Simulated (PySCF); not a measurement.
# Run report: CH2FN, excited-state calculation

The run: excited-state calculation of CH2FN. Method and program: NEVPT2/4-31G, RHF (PySCF 2.14.0).

The geometry comes from this level: PBE0-D4/def2-TZVP. Figures and captions count atoms from 1; the log counts them from 0 in places.

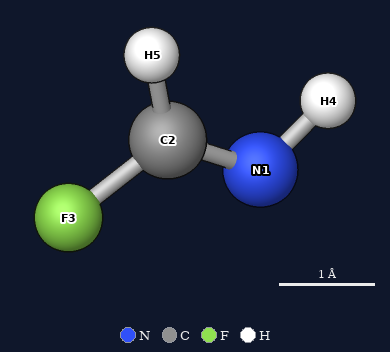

**Figure 1.** The structure as given in the input (ball-and-stick view, seen at a tilt; atoms are numbered from 1 in the order of the input).

Input (run.py)
```python
# N=CF
import numpy
from pyscf import gto, scf, mp, mcscf, mrpt
from rdkit import Chem

rd = Chem.MolFromMolFile('mol.sdf', removeHs=False, sanitize=False)
xyz = rd.GetConformer().GetPositions()
geom = [(a.GetSymbol(), tuple(x)) for a, x in zip(rd.GetAtoms(), xyz)]
for s, x in geom:
    print('%-2s %12.6f %12.6f %12.6f' % (s, *x))

mol = gto.M(
    atom=geom,
    max_memory=1860,
    cart=True,
    verbose=4,
    basis='4-31g',
)

calc0 = mol.RHF()
calc0 = calc0.density_fit(auxbasis='aug-cc-pvtz-jkfit')
calc0.kernel()

pt = mp.MP2(scf.addons.convert_to_uhf(calc0)).run()
noons, natorbs = mcscf.addons.make_natural_orbitals(pt)
print('natural occupations', numpy.round(noons[:40], 4))
cas = mcscf.CASSCF(calc0, 4, 4)
cas.fix_spin_(ss=0.0)
cas = cas.state_average_([1 / 2] * 2)
cas.kernel(natorbs)
ci2 = mcscf.CASCI(calc0, cas.ncas, cas.nelecas)
ci2.fix_spin_(ss=0.0)
ci2.fcisolver.nroots = 2
ci2.kernel(cas.mo_coeff)
states = [ci2.e_tot[i] + mrpt.NEVPT(ci2, root=i).kernel() for i in range(2)]
energy = states[0]
print('E(%s) = %.9f' % ('NEVPT2', energy))

roots = (numpy.array(states[1:]) - states[0]) * 27.211386
print('state  energy (Eh)  excitation (eV)')
for i, e in enumerate(states):
    print('%3d %16.8f %9.4f' % (i, e, (e - states[0]) * 27.211386))
```

File mol.sdf
```

     RDKit          3D

  5  4  0  0  0  0  0  0  0  0999 V2000
   -0.7199   -0.4544   -0.4398 N   0  0  0  0  0  0  0  0  0  0  0  0
    0.2965   -0.0345    0.1373 C   0  0  0  0  0  0  0  0  0  0  0  0
    1.2424   -0.8848    0.5208 F   0  0  0  0  0  0  0  0  0  0  0  0
   -1.3439    0.3141   -0.6673 H   0  0  0  0  0  0  0  0  0  0  0  0
    0.5748    0.9860    0.4076 H   0  0  0  0  0  0  0  0  0  0  0  0
  2  1  2  0
  3  2  1  0
  4  1  1  0
  5  2  1  0
M  END
$$$$
```

Run on 1 thread of Arm Neoverse V2, 24 GiB of memory available, shared host.

Run as:
```bash
OMP_NUM_THREADS=1 python run.py
```

Log
```
N     -0.719900    -0.454400    -0.439800
C      0.296500    -0.034500     0.137300
F      1.242400    -0.884800     0.520800
H     -1.343900     0.314100    -0.667300
H      0.574800     0.986000     0.407600

PySCF version 2.14.0

[INPUT] num. atoms = 5
[INPUT] num. electrons = 24
[INPUT] charge = 0
[INPUT] spin (= nelec alpha-beta = 2S) = 0
[INPUT] symmetry False subgroup None
[INPUT] Mole.unit = angstrom
[INPUT] Cartesian GTO integrals (6d 10f)
[INPUT] Symbol           X                Y                Z      unit          X                Y                Z       unit  Magmom
[INPUT]  1 N     -0.719900000000  -0.454400000000  -0.439800000000 AA   -1.360413837074  -0.858691551002  -0.831101549584 Bohr   0.0
[INPUT]  2 C      0.296500000000  -0.034500000000   0.137300000000 AA    0.560303795934  -0.065195551297   0.259459396903 Bohr   0.0
[INPUT]  3 F      1.242400000000  -0.884800000000   0.520800000000 AA    2.347795737160  -1.672029675015   0.984169365673 Bohr   0.0
[INPUT]  4 H     -1.343900000000   0.314100000000  -0.667300000000 AA   -2.539602938803   0.593562975726  -1.261014242922 Bohr   0.0
[INPUT]  5 H      0.574800000000   0.986000000000   0.407600000000 AA    1.086214576400   1.863269958821   0.770252368373 Bohr   0.0

nuclear repulsion = 68.5575690231406
number of shells = 19
number of NR pGTOs = 68
number of NR cGTOs = 31
basis = 4-31g
ecp = {}

******** <class 'pyscf.df.df_jk.DFRHF'> ********
method = DFRHF
initial guess = minao
damping factor = 0
level_shift factor = 0
DIIS = <class 'pyscf.scf.diis.CDIIS'>
diis_start_cycle = 1
diis_space = 8
diis_damp = 0
SCF conv_tol = 1e-09
SCF conv_tol_grad = None
SCF max_cycles = 50
direct_scf = False
Set gradient conv threshold to 3.16228e-05
Initial guess from minao.
******** <class 'pyscf.df.df.DF'> ********
auxbasis = aug-cc-pvtz-jkfit
init E= -193.048246585395
  HOMO = -0.324282971337337  LUMO = 0.0834866699399357  gap/eV = 11.09598
cycle= 1 E= -192.533682041632  delta_E= 0.515  |g|= 0.563  |ddm|= 2.06
  HOMO = -0.432909661000945  LUMO = 0.113617712443001  gap/eV = 14.87177
cycle= 2 E= -192.594613040555  delta_E= -0.0609  |g|= 0.355  |ddm|= 0.694
  HOMO = -0.468533535489761  LUMO = 0.146645659084911  gap/eV = 16.73988
cycle= 3 E= -192.618609802569  delta_E= -0.024  |g|= 0.0423  |ddm|= 0.281
  HOMO = -0.456800150987005  LUMO = 0.162804547886536  gap/eV = 16.86030
cycle= 4 E= -192.619612075054  delta_E= -0.001  |g|= 0.021  |ddm|= 0.0718
  HOMO = -0.463773960654654  LUMO = 0.160082267288421  gap/eV = 16.97599
cycle= 5 E= -192.619794640144  delta_E= -0.000183  |g|= 0.0078  |ddm|= 0.031
  HOMO = -0.464385476732253  LUMO = 0.160032740288749  gap/eV = 16.99129
cycle= 6 E= -192.61984089552  delta_E= -4.63e-05  |g|= 0.00386  |ddm|= 0.0174
  HOMO = -0.464940253203393  LUMO = 0.160533702847807  gap/eV = 17.02001
cycle= 7 E= -192.619848749055  delta_E= -7.85e-06  |g|= 0.000808  |ddm|= 0.0089
  HOMO = -0.465107421181087  LUMO = 0.160522423887525  gap/eV = 17.02426
cycle= 8 E= -192.619849195726  delta_E= -4.47e-07  |g|= 0.000165  |ddm|= 0.00247
  HOMO = -0.465105762536858  LUMO = 0.160508433981315  gap/eV = 17.02383
cycle= 9 E= -192.619849211156  delta_E= -1.54e-08  |g|= 3.06e-05  |ddm|= 0.000424
  HOMO = -0.465105329669069  LUMO = 0.160509621781167  gap/eV = 17.02385
cycle= 10 E= -192.619849211778  delta_E= -6.22e-10  |g|= 4.61e-06  |ddm|= 7.68e-05
  HOMO = -0.465104791658377  LUMO = 0.160510061522347  gap/eV = 17.02385
```

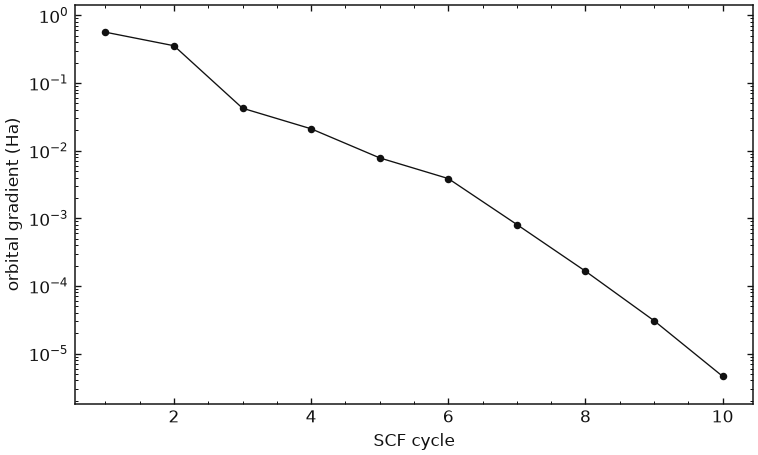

**Figure 2.** Convergence of the self-consistent field: orbital gradient against the SCF cycle. The residual falls at every step.

```
Extra cycle  E= -192.619849211789  delta_E= -1.13e-11  |g|= 1.91e-06  |ddm|= 6.57e-06
converged SCF energy = -192.619849211789

******** <class 'pyscf.mp.dfump2.DFUMP2'> ********
nocc = (np.int64(12), np.int64(12)), nmo = (31, 31)
E(DFUMP2) = -192.947686475613  E_corr = -0.327837263823708
E(SCS-DFUMP2) = -192.941651829094  E_corr = -0.321802617304663
E_corr(same-spin) = -0.0826178068659069
E_corr(oppo-spin) = -0.245219456957801
natural occupations [2.0000e+00 1.9999e+00 1.9999e+00 1.9925e+00 1.9882e+00 1.9844e+00
 1.9810e+00 1.9809e+00 1.9747e+00 1.9714e+00 1.9687e+00 1.9441e+00
 5.5800e-02 3.1200e-02 2.3500e-02 1.9500e-02 1.8300e-02 1.2900e-02
 1.1900e-02 1.0100e-02 8.2000e-03 6.4000e-03 4.3000e-03 3.3000e-03
 2.8000e-03 1.9000e-03 1.3000e-03 1.1000e-03 8.0000e-04 6.0000e-04
 4.0000e-04]

******** <class 'pyscf.mcscf.addons.StateAverageDFCASSCF'> ********
CAS (2e+2e, 4o), ncore = 10, nvir = 17
max_cycle_macro = 50
max_cycle_micro = 4
conv_tol = 1e-07
conv_tol_grad = None
orbital rotation max_stepsize = 0.02
orbital rotation threshold for CI restart = 0.01
augmented hessian ah_max_cycle = 30
augmented hessian ah_conv_tol = 1e-12
augmented hessian ah_linear dependence = 1e-14
augmented hessian ah_level shift = 1e-08
augmented hessian ah_start_tol = 2.5
augmented hessian ah_start_cycle = 3
augmented hessian ah_grad_trust_region = 3
kf_trust_region = 3
kf_interval = 4
ci_response_space = 4
ci_grad_trust_region = 3
with_dep4 0
natorb = False
canonicalization = True
sorting_mo_energy = False
ao2mo_level = 2
internal_rotation = False
******** <class 'pyscf.mcscf.addons.StateAverageSpinPenaltyFCISolver'> ********
max. cycles = 50
conv_tol = 1e-08
davidson only = True
linear dependence = 1e-12
level shift = 0.001
max iter space = 12
nroots = 2
pspace_size = 400
spin = None
State-average over 2 states with weights [0.5, 0.5]
DFCASCI/DFCASSCF: density fitting for JK matrix and 2e integral transformation
CASCI E = -192.362533641140  S^2 = 0.0000000
Set conv_tol_grad to 0.000316228
macro iter   1 ( 21 JK    4 micro), CASSCF E = -192.435850401488  dE = -7.33167603e-02  S^2 = 0.0000000
               |grad[o]|=0.208  |ddm|=0.128  |maxRot[o]|=0.234
macro iter   2 ( 21 JK    4 micro), CASSCF E = -192.443636769114  dE = -7.78636763e-03  S^2 = 0.0000000
               |grad[o]|=0.0755  |ddm|=0.0169  |maxRot[o]|=0.159
macro iter   3 ( 19 JK    4 micro), CASSCF E = -192.446670839125  dE = -3.03407001e-03  S^2 = 0.0000000
               |grad[o]|=0.0355  |ddm|=0.0203  |maxRot[o]|=0.113
macro iter   4 ( 19 JK    4 micro), CASSCF E = -192.447114700586  dE = -4.43861461e-04  S^2 = 0.0000000
               |grad[o]|=0.00829  |ddm|=0.00326  |maxRot[o]|=0.0852
macro iter   5 ( 18 JK    4 micro), CASSCF E = -192.447315736224  dE = -2.01035638e-04  S^2 = 0.0000000
               |grad[o]|=0.00446  |ddm|=0.00151  |maxRot[o]|=0.0407
macro iter   6 ( 13 JK    3 micro), CASSCF E = -192.447326073583  dE = -1.03373591e-05  S^2 = 0.0000000
               |grad[o]|=0.00161  |ddm|=0.000671  |maxRot[o]|=0.00908
macro iter   7 (  6 JK    1 micro), CASSCF E = -192.447326165724  dE = -9.21416188e-08  S^2 = 0.0000000
               |grad[o]|=0.000114  |ddm|=3.26e-05  |maxRot[o]|=0.00108
1-step CASSCF converged in   7 macro (117 JK  24 micro) steps
CASSCF canonicalization
Density matrix diagonal elements [1.97826242 1.42197144 0.57801179 0.02175435]
CASSCF energy = -192.447326165724
CASCI E = -192.447326165724  E(CI) = -5.23072796189945  S^2 = 0.0000000
CASCI state-averaged energy = -192.447326165724
CASCI energy for each state
  State 0 weight 0.5  E = -192.664679431709 S^2 = 0.0000000
  State 1 weight 0.5  E = -192.22997289974 S^2 = 0.0000000

******** <class 'pyscf.mcscf.df.DFCASCI'> ********
CAS (2e+2e, 4o), ncore = 10, nvir = 17
natorb = False
canonicalization = True
sorting_mo_energy = False
******** <class 'pyscf.fci.addons.SpinPenaltyFCISolver'> ********
max. cycles = 200
conv_tol = 1e-08
davidson only = True
linear dependence = 1e-12
level shift = 0.001
max iter space = 12
nroots = 2
pspace_size = 400
spin = None
DFCASCI/DFCASSCF: density fitting for JK matrix and 2e integral transformation

WARN: Mulitple states found in CASCI solver. First state is used to compute the Fock matrix and natural orbitals in active space.

Density matrix diagonal elements [1.97822843 1.93308749 0.06691304 0.02177105]
CASCI converged
CASCI state   0  E = -192.664679431729  E(CI) = -5.44808122790454  S^2 = 0.0000000
CASCI state   1  E = -192.229972899572  E(CI) = -5.01337469574690  S^2 = 0.0000000

******** <class 'pyscf.mrpt.nevpt2.NEVPT'> ********
NEVPT2 (2e+2e, 4o), ncore = 10, nvir = 17
root = 0
Natural occ [1.97837776 1.93311597 0.06688452 0.02162174]
Natural orbital (expansion on meta-Lowdin AOs) in CAS space
               #1        #2        #3        #4
0  N 1s         -0.00051   0.00000  -0.00000   0.00048
0  N 2s         -0.03999   0.00013  -0.00008   0.06695
0  N 3s         -0.00756   0.00001  -0.00004   0.01807
0  N 2px        -0.02267  -0.34363   0.28576   0.03146
0  N 2py         0.05615  -0.08236   0.06839  -0.10995
0  N 2pz        -0.00477   0.66467  -0.55289   0.00269
0  N 3px        -0.00237  -0.01664   0.08847   0.00614
0  N 3py         0.02905  -0.00399   0.02118  -0.05523
0  N 3pz         0.00238   0.03221  -0.17118  -0.00364
1  C 1s          0.00352  -0.00000  -0.00000   0.00140
1  C 2s          0.21874  -0.00008  -0.00016  -0.41306
1  C 3s         -0.04680   0.00001  -0.00003   0.07028
1  C 2px         0.30794  -0.26581  -0.33379  -0.42928
1  C 2py        -0.31239  -0.06366  -0.08009   0.42130
1  C 2pz         0.12034   0.51455   0.64583  -0.16973
1  C 3px        -0.06484  -0.00511  -0.03802   0.10542
1  C 3py         0.06388  -0.00124  -0.00914  -0.10443
1  C 3pz        -0.02559   0.00987   0.07361   0.04150
2  F 1s          0.00085  -0.00000   0.00000  -0.00009
2  F 2s          0.09714  -0.00004   0.00002   0.26744
2  F 3s         -0.02742  -0.00000   0.00000   0.06297
2  F 2px        -0.59980   0.13817   0.07651  -0.33244
2  F 2py         0.53707   0.03305   0.01839   0.29617
2  F 2pz        -0.24382  -0.26742  -0.14809  -0.13512
2  F 3px         0.00536   0.01228   0.00924   0.19810
2  F 3py        -0.00420   0.00294   0.00220  -0.17815
2  F 3pz         0.00225  -0.02377  -0.01784   0.08049
3  H 1s          0.06775   0.00003   0.00012  -0.10913
3  H 2s          0.00298   0.00000   0.00003  -0.00857
4  H 1s         -0.07313   0.00005   0.00021   0.08710
4  H 2s         -0.00872   0.00000   0.00010   0.01041
<CAS-nat-orb|mo-hf>  11     6        0.51470513
<CAS-nat-orb|mo-hf>  11     9        0.67497894
<CAS-nat-orb|mo-hf>  12     12       0.98616889
<CAS-nat-orb|mo-hf>  13     13       0.99705947
<CAS-nat-orb|mo-hf>  14     16      -0.65449667
<CAS-nat-orb|mo-hf>  14     19       0.43127455
Using density fitting integrals for NEVPT2
Sr    (-1)',   E = -0.00881838627577
Si    (+1)',   E = -0.00862698097652
Sijrs (0)  ,   E = -0.13350555169198
Sijr  (+1) ,   E = -0.01283323762052
Srsi  (-1) ,   E = -0.04313686509560
Srs   (-2) ,   E = -0.00425257401058
Sij   (+2) ,   E = -0.00248065312560
Sir   (0)' ,   E = -0.06933863293550
Nevpt2 Energy = -0.282992881732085

******** <class 'pyscf.mrpt.nevpt2.NEVPT'> ********
NEVPT2 (2e+2e, 4o), ncore = 10, nvir = 17
root = 1
Natural occ [1.97831289 1.50279339 0.49717138 0.02172233]
Natural orbital (expansion on meta-Lowdin AOs) in CAS space
               #1        #2        #3        #4
0  N 1s         -0.00051  -0.00000   0.00000   0.00049
0  N 2s         -0.03923  -0.00014   0.00004   0.06740
0  N 3s         -0.00735  -0.00004  -0.00002   0.01815
0  N 2px        -0.02222   0.43933  -0.08208   0.03174
0  N 2py         0.05492   0.10521  -0.01973  -0.11058
0  N 2pz        -0.00492  -0.84988   0.15866   0.00270
0  N 3px        -0.00228   0.07872   0.04367   0.00617
0  N 3py         0.02842   0.01885   0.01046  -0.05556
0  N 3pz         0.00232  -0.15232  -0.08448  -0.00368
1  C 1s          0.00353  -0.00000  -0.00000   0.00136
1  C 2s          0.21402  -0.00009  -0.00013  -0.41552
1  C 3s         -0.04599  -0.00003  -0.00002   0.07081
1  C 2px         0.30305  -0.08727  -0.41764  -0.43278
1  C 2py        -0.30757  -0.02097  -0.10017   0.42483
1  C 2pz         0.11836   0.16862   0.80836  -0.17105
1  C 3px        -0.06364  -0.02599  -0.02821   0.10615
1  C 3py         0.06269  -0.00625  -0.00678  -0.10515
1  C 3pz        -0.02511   0.05037   0.05458   0.04180
2  F 1s          0.00084  -0.00000  -0.00000  -0.00010
2  F 2s          0.10018   0.00000  -0.00002   0.26632
2  F 3s         -0.02670   0.00001  -0.00000   0.06327
2  F 2px        -0.60356  -0.02918   0.15515  -0.32559
2  F 2py         0.54041  -0.00707   0.03722   0.29004
2  F 2pz        -0.24530   0.05678  -0.30039  -0.13234
2  F 3px         0.00761  -0.00074   0.01534   0.19803
2  F 3py        -0.00623  -0.00017   0.00367  -0.17809
2  F 3pz         0.00317   0.00143  -0.02969   0.08046
3  H 1s          0.06650   0.00006   0.00011  -0.10990
3  H 2s          0.00288   0.00002   0.00002  -0.00860
4  H 1s         -0.07213   0.00013   0.00016   0.08792
4  H 2s         -0.00860   0.00008   0.00007   0.01050
<CAS-nat-orb|mo-hf>  11     6        0.51475891
<CAS-nat-orb|mo-hf>  11     9        0.67501986
<CAS-nat-orb|mo-hf>  12     12      -0.63419493
<CAS-nat-orb|mo-hf>  12     13       0.76429752
<CAS-nat-orb|mo-hf>  13     12       0.75523180
<CAS-nat-orb|mo-hf>  13     13       0.64031355
<CAS-nat-orb|mo-hf>  14     16      -0.65454808
<CAS-nat-orb|mo-hf>  14     19       0.43133103
Using density fitting integrals for NEVPT2
Sr    (-1)',   E = -0.00582180937542
Si    (+1)',   E = -0.01885023124938
Sijrs (0)  ,   E = -0.13346709304999
Sijr  (+1) ,   E = -0.02087807572429
Srsi  (-1) ,   E = -0.04671798583511
Srs   (-2) ,   E = -0.00749113348062
Sij   (+2) ,   E = -0.00653337425030
Sir   (0)' ,   E = -0.10201778669883
Nevpt2 Energy = -0.341777489663941
E(NEVPT2) = -192.947672313
state  energy (Eh)  excitation (eV)
  0    -192.94767231    0.0000
  1    -192.57175039   10.2294
```

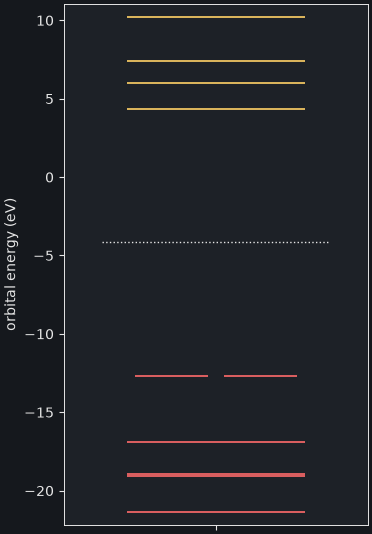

**Figure 3.** Orbital energies near the frontier (SCF reference); the dotted line parts filled from empty levels, and levels within 0.02 eV of each other stand side by side. Highest filled −12.66 eV, lowest empty 4.37 eV, 17.03 eV apart.

Summary

| quantity | value |
| --- | --- |
| outcome | converged |
| total energy | −192.947672 hartree |
| SCF energy | −192.619849 hartree |
| correlation energy | −0.327823 hartree |
| basis functions | 31 |
| HOMO of the SCF reference | −12.66 eV |
| LUMO of the SCF reference | 4.37 eV |
| wall time | 3.9 s |
| peak memory | 0.16 GiB |
